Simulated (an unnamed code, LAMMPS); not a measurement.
# Glassy 81SiO2-7Na2O-7CaO-4ZnO (mol %) (78 atoms): cheaper and dearer calculations compared, part 4 of 4

One fixed geometry of glassy 81SiO2-7Na2O-7CaO-4ZnO (mol %) (78 atoms) is solved on a ladder of settings. A setting counts as converged where the r.m.s. difference of forces stays under 1 % of the r.m.s. force.

unnamed code; Kohn-Sham DFT, PBE, PAW (set soft_2), plane waves.

The cell: 22 Si, 4 Na, 2 Ca, 1 Zn and 49 O. The quench rate of 300 K/ps is many orders above laboratory rates. The starting topology of bonds comes from the classical model. Only the Γ point is sampled, in a cell whose shortest periodic width is 10 Å.

So far. Step 11 (Dispersion D3(BJ)+ATM): Forces differ from the reference by 6.9 meV/Å r.m.s., 0.49 % of their size; the pressure by -1.7 GPa. Step 12 (Changed: scf.n_extra_bands = 16): Forces differ from the reference by 0.006 meV/Å r.m.s., 4.0e-4 % of their size, well within a tolerance of 1 %.

## 14. The reference in detail

The comparisons rest on this run, so its electronic structure is set out here.

Length of the force by element:

```csv
element,coordination,atoms,mean length of the force (eV/Å),spread,least,most
Ca,all,2,1.09,0.366,0.727,1.46
Na,all,4,0.467,0.231,0.225,0.847
O,all,49,1.97,1.08,0.429,5.57
Si,all,22,3.06,0.820,1.02,4.93
Zn,all,1,1.27,0,1.27,1.27
```

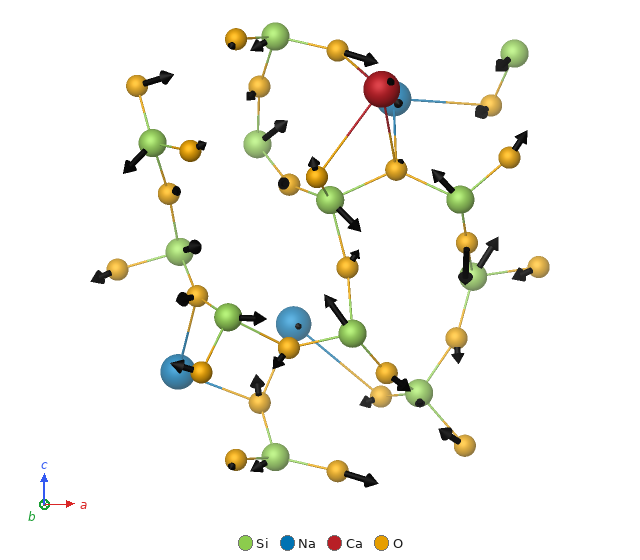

Forces as arrows; the longest in the cell is 5.57 eV/Å. Drawn is a slice 4 Å thick, seen along the normal of the ac plane.

Löwdin charges by element (they lack the spilled electrons, 0.071 e an atom on average):

```csv
element,coordination,atoms,mean charge (e),spread,least,most
Ca,all,2,1.80,0.0011,1.80,1.80
Na,all,4,0.821,0.0068,0.814,0.833
O,all,49,-0.840,0.0702,-1.03,-0.763
Si,all,22,1.74,0.0405,1.65,1.80
Zn,all,1,1.51,0,1.51,1.51
```

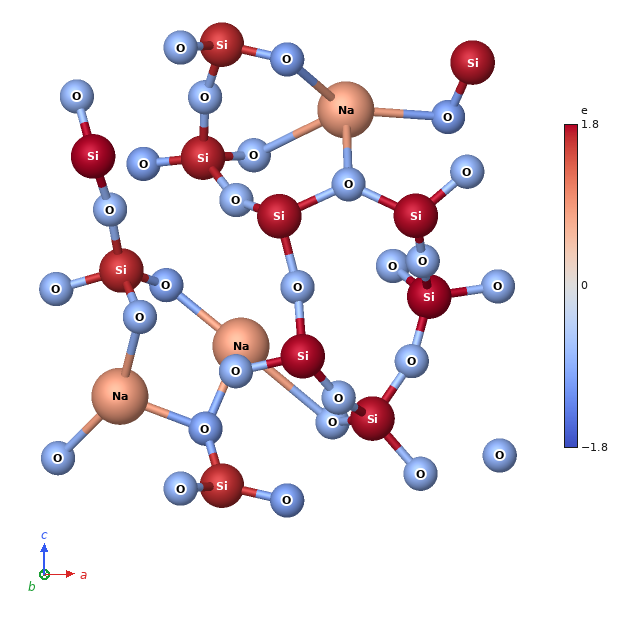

Atoms coloured by Löwdin charge. Drawn is a slice 5 Å thick, seen along the normal of the ac plane. Bonds to atoms that aren't drawn are left out.

Density of states as counts of states in windows of 1 eV (from the Fermi level), total and the larger projections:

```csv
from (eV),to (eV),total,O p,Si p,O s
-18,-17,13.2,0.3,1.7,10.3
-17,-16,5.2,0.1,0.7,4.1
-16,-15,0.3,0.0,0.0,0.2
-15,-12,0.0,0.0,0.0,0.0
-12,-11,5.5,3.6,0.2,0.2
-11,-10,8.6,5.8,0.5,0.4
-10,-9,13.9,9.8,1.4,0.6
-9,-8,16.1,12.0,2.6,0.4
-8,-7,24.4,18.6,4.6,0.3
-7,-6,18.0,12.9,2.5,0.4
-6,-5,39.3,29.2,2.6,1.2
-5,-4,46.6,40.4,2.3,1.2
-4,-3,52.8,48.1,1.7,0.8
-3,-2,35.4,33.0,0.9,0.4
-2,-1,33.0,30.8,0.8,0.2
-1,0,8.7,8.1,0.2,0.0
0,1,1.6,1.5,0.0,0.0
1,2,0.0,0.0,0.0,0.0
2,3,2.0,0.1,0.1,0.5
3,4,2.1,0.2,0.3,0.2
4,5,20.0,1.2,2.8,1.6
```

With fixed occupations the program's Fermi level is the highest filled level; weight inside the gap is the broadening of levels at its edges.

Between -26 and -18 eV lie 115 more states.

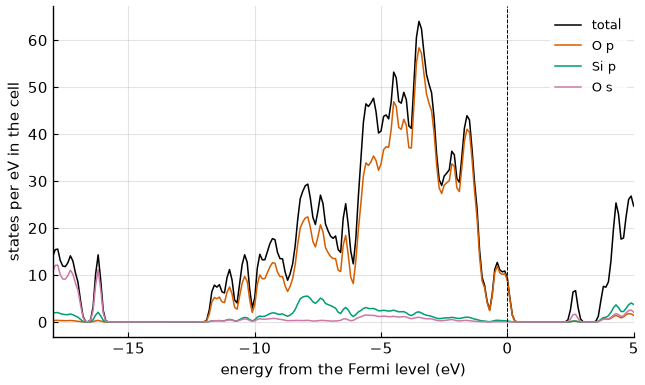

Total and projected density of states, with the broadening of the input.

The levels nearest the highest filled one (over half full), pooled over k-points and spins:

```csv
level less the highest filled one (eV),occupation
-1.16,2
-0.917,2
-0.502,2
-0.375,2
-0.176,2
0,2
2.66,0
3.81,0
4.07,0
4.24,0
4.28,0
4.35,0
```

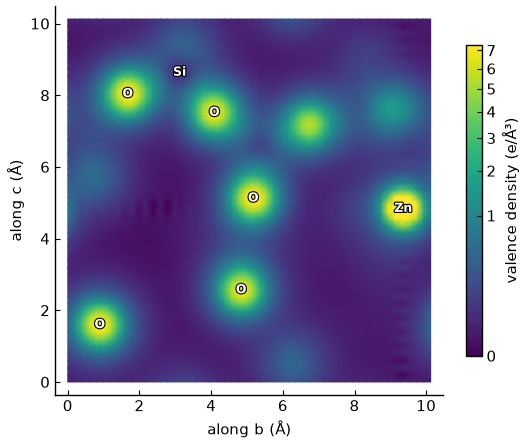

Valence density in the bc plane at fractional x = 0.803, with atoms of Si and Zn and O within 0.2 Å of it. It is the smooth field of the valence electrons, not physical close to the nuclei. The map starts off the cell's origin, so that atoms lie inside it. The colour scale is stretched toward low values.

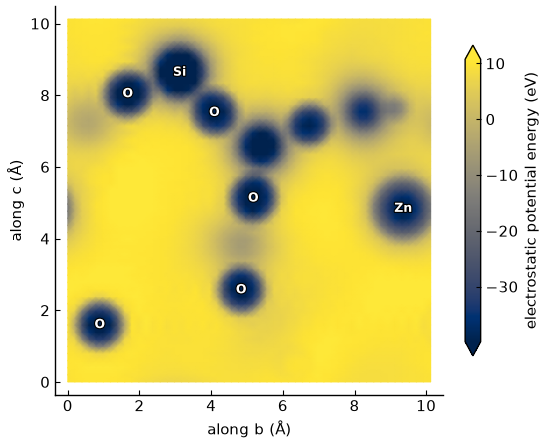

Electrostatic potential energy in the bc plane at fractional x = 0.803, with atoms of Si and Zn and O within 0.2 Å of it. With pseudopotentials it is smooth inside the atoms' cores, unlike the true potential. The map starts off the cell's origin, so that atoms lie inside it.

Mean Löwdin charges: Ca +1.80, Na +0.82, O -0.84, Si +1.74, Zn +1.51 e (they miss 1.2 % of the electrons, so they add up to more than the cell's charge).

## 15. Structure statistics

Bonds and neighbours are counted at the geometry of the runs.

Density 2.62 g/cm³, 13.31 Å³ an atom.

Pair distribution functions g(r), in bins of 0.2 Å:

```csv
r (Å),total,O-O,O-Si,O-Na,O-Ca,O-Zn,Si-Si
1.50,2.00,0.00,5.65,0.00,0.00,0.00,0.00
1.70,2.57,0.00,7.24,0.00,0.00,0.00,0.00
1.90,0.11,0.00,0.00,0.00,0.00,6.96,0.00
2.10,0.09,0.00,0.00,1.35,0.00,0.00,0.00
2.30,0.23,0.00,0.00,1.58,3.19,1.63,0.00
2.50,1.15,2.74,0.00,0.70,0.71,0.00,0.00
2.70,1.62,3.68,0.05,1.19,2.36,0.00,0.00
2.90,0.69,0.82,0.19,1.53,0.00,1.94,1.17
3.10,0.85,0.61,0.32,0.87,0.00,0.86,4.07
3.30,0.86,0.60,0.70,1.56,0.79,0.00,1.74
3.50,0.96,0.77,0.99,1.56,1.67,0.68,0.00
3.70,1.07,0.83,1.48,0.76,0.93,1.25,0.13
3.90,1.11,0.59,1.83,0.69,1.68,0.00,1.00
4.10,1.18,0.70,1.85,1.01,0.25,3.49,1.01
4.30,1.11,0.76,1.58,0.91,1.14,0.92,0.73
4.50,1.06,1.10,0.81,1.57,1.47,0.85,1.61
4.70,0.91,1.08,0.62,1.43,2.08,1.17,0.70
4.90,0.94,1.42,0.57,0.61,1.23,0.00,0.86
```

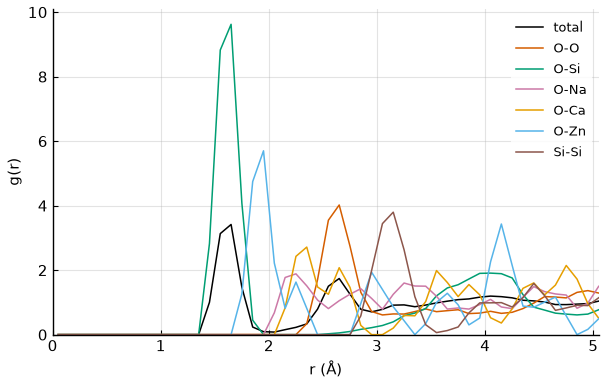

Pair distribution functions, lightly smoothed.

A closer look about O71, which bears the longest force: 10 atoms, nearest first, numbered in the order of the input, with positions taken from that point.

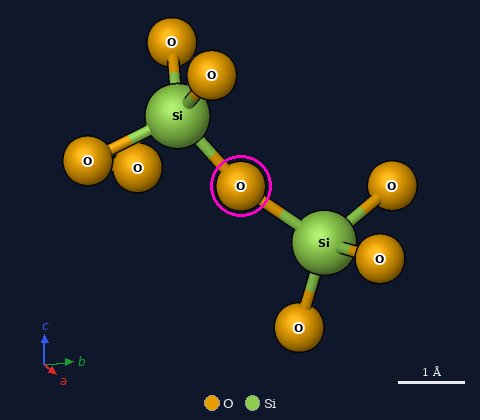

The atoms of the table, within 3.0 Å (arrows a, b, c point along x, y, z); some may hide others; the central atom is ringed.

```csv
atom,x,y,z,distance (Å),Löwdin charge (e),Fx,Fy,Fz (eV/Å)
O71,0.00,0.00,0.00,0.00,-0.80,0.10,3.78,-4.09
Si15,-0.23,-0.98,1.13,1.51,1.77,-2.25,-0.51,2.40
Si13,0.24,1.30,-0.93,1.61,1.80,2.05,0.75,3.08
O30,-0.23,-2.42,0.52,2.48,-0.81,-0.51,-3.41,-0.83
O70,0.96,-0.88,2.12,2.49,-0.81,1.35,-0.12,2.07
O38,1.84,1.62,-0.73,2.56,-0.82,-1.96,1.20,-1.00
O36,-1.74,-0.55,1.82,2.58,-0.85,0.19,-0.13,0.36
O77,-0.18,1.09,-2.39,2.63,-0.79,0.11,-0.42,-1.73
O49,-0.50,2.65,-0.34,2.71,-0.79,-0.18,-0.59,0.35
O42,-2.91,-0.61,-0.53,3.02,-0.81,0.71,0.31,1.07
```

## 16. Outcome

| Property | Result |
| --- | --- |
| free energy per atom | -702.1023 eV/atom |
| pressure | 5.239 GPa |
| r.m.s. force component | 1.421 eV/Å |
| gap (highest filled to lowest empty level) | 2.655 eV |
| wall time of the 10 DFT runs | 7.4 min |

In words: No finished run tests a higher cutoff or a denser k-mesh on its own, so convergence there is open. Of the numerical variants, scf.n_extra_bands = 16 (4.0e-4 %), support functions medium (0.046 %) and support functions low (0.050 %) stay within 1 % of the reference; cutoff 200 eV (25 %) lies over 1 %. Among the changes of functional, dispersion, potentials or spin set against this reference, functional r2SCAN (500 eV) moves the forces most, by 138 meV/Å r.m.s. (9.7 %). At 78 atoms the fastest of the runs at a preset level, support functions low, takes roughly 11 times the time of plane waves (whose run also made extra analyses, so the like-for-like ratio is larger), in 17 SCF cycles against 10. Differences between support functions and plane waves include what basis error the plane-wave run still has.

The highest filled and lowest empty levels differ by 2.66 eV (at Γ alone); a semilocal functional tends to put such gaps too low. In a disordered cell it changes from sample to sample, and tail or defect levels can set it.

What to keep in mind: The force components of 1.4 eV/Å r.m.s. hold both thermal displacement and the mismatch between the potential that made the cell and DFT. The stress is far from hydrostatic: its diagonal is 5.3, 3.7, 6.7 GPa, compression counted positive. The pressure of 5.2 GPa is that of one thermal frame, in which the classical model's bond lengths enter as well as the volume, without the kinetic term. Charged cells carry a uniform neutralising background, with no correction for images.

Wall times in the study that this comes from, which may hold more runs than are used here (Na4Ca2ZnSi22O49, 78 atoms), on shared hosts:

| program | run | level | charge | k-mesh | cutoff | hardware | runs | wall time |
| --- | --- | --- | --- | --- | --- | --- | --- | --- |
| unnamed code | SCF and DOS | PBE | 0 | 1×1×1 | 420 eV | 4 threads of Arm Neoverse V2 | 2 | 9.8 to 13 s each |
| unnamed code | SCF and DOS | PBE, low-accuracy support functions | 0 | 1×1×1 | 420 eV | 4 threads of Arm Neoverse V2 | 1 | 2.3 min |
| unnamed code | SCF and DOS | PBEsol | 0 | 1×1×1 | 420 eV | 4 threads of Arm Neoverse V2 | 1 | 11 s |
| unnamed code | SCF and DOS | PBE, medium-accuracy support functions | 0 | 1×1×1 | 464 eV | 4 threads of Arm Neoverse V2 | 1 | 2.7 min |
| unnamed code | SCF and DOS | r2SCAN | 0 | 1×1×1 | 500 eV | 4 threads of Arm Neoverse V2 | 1 | 31 s |
| unnamed code | SCF and DOS (altered settings) | PBE | 0 | 1×1×1 | 200 eV | 4 threads of Arm Neoverse V2 | 1 | 5 s |
| unnamed code | SCF and DOS | PBE, spin-polarised | -1 | 1×1×1 | 420 eV | 4 threads of Arm Neoverse V2 | 1 | 21 s |
| unnamed code | SCF and DOS | PBE | 0 | 1×1×1 | 930 eV | 4 threads of Arm Neoverse V2 | 1 | 41 s |
| unnamed code | SCF and DOS | PBE+D3(BJ) | 0 | 1×1×1 | 420 eV | 4 threads of Arm Neoverse V2 | 1 | 12 s |

[Logs are printed without paths, hosts, clocks, repeated set-up lines and the standing remarks that a program may print on its own settings, such as how far it seeks lower states.]

[Hosts, paths, dates, database ids (printed as entryN), source tags and the programs' standing remarks are cut or masked in the printed files.]
